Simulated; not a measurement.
```yaml
atoms:
  - { symbol: C, position_ang: [0.4733, -0.5837, 0.3093] }
  - { symbol: C, position_ang: [-0.3027, -1.4428, 1.0513] }
  - { symbol: Ca, position_ang: [-1.3787, -1.3697, -1.4793] }
  - { symbol: Cl, position_ang: [-1.4201, -1.8007, -3.8847] }
  - { symbol: Si, position_ang: [-2.1855, -1.3623, 1.2939] }
  - { symbol: H, position_ang: [1.5427, -0.7606, 0.1017] }
  - { symbol: H, position_ang: [0.1002, 0.4313, 0.0405] }
  - { symbol: H, position_ang: [0.1864, -2.3979, 1.3385] }
  - { symbol: H, position_ang: [-2.4504, 0.0402, 1.8130] }
  - { symbol: H, position_ang: [-2.5051, -2.3173, 2.4168] }
```

Geometry: PBE-D3(BJ)/def2-SVP.

Computed with isolated molecule in a Gaussian basis; Kohn-Sham density functional theory, functional PBE0.

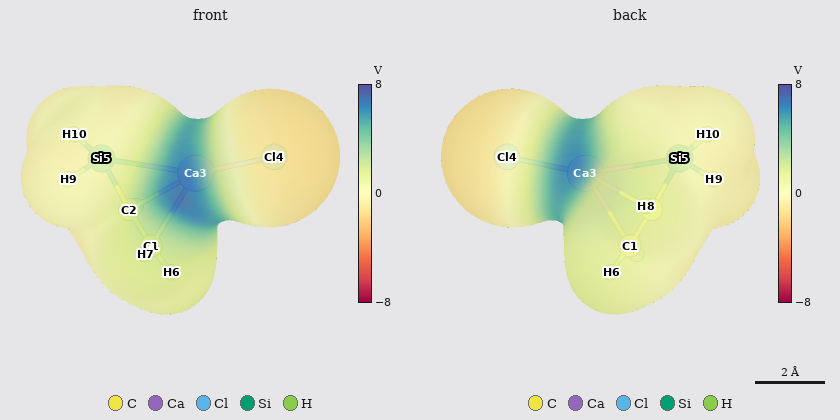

C2H5CaClSi. The electrostatic potential painted on the density surface at 0.002 e/bohr³, seen from the front and from behind; the colour scale runs from red (negative) to blue (positive).

Question: Where is the surface potential most negative and most positive?

Answer: The most negative region (about −1.2 V) lies over Cl4, the most positive (about +6.6 V) over Ca3.

Question: What dipole moment does the calculation give?

Answer: Its dipole moment is 2.67 D.

Run time: the run behind this (10 atoms in its input) took 10 s of wall time on 2 threads of Arm Neoverse V2. The command was `dft run input.yaml --threads 2 --pin off --max-ram 4350MiB --events-out events.jsonl --progress --plain --runs-dir runs`. The host was shared, so the time is rough. The program was a development build.
